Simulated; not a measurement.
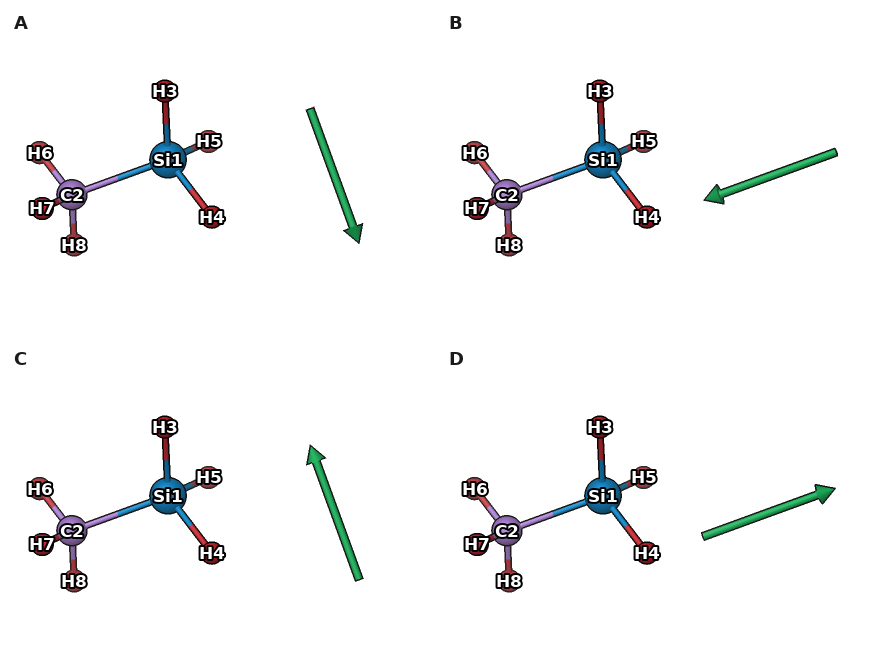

The same molecule four times, each with an arrow. The computed structure is the end point of a PBE0-D4/def2-TZVP optimisation. Method: RKS PBE0-D4/def2-TZVP.

> Which arrow points along the dipole moment, from the negative to the positive end?

B. The dipole moment is 0.83 D; it points from the side of H3, H4, H5 to the side of H6, H7, H8 (the outermost atoms at the two ends).

Cost: the PBE0-D4/def2-TZVP vibrational analysis behind this (8 atoms in its input) needed 16 s (wall time) on 4 threads of AMD EPYC 7R13. The host was shared with other jobs. The program was a development build.
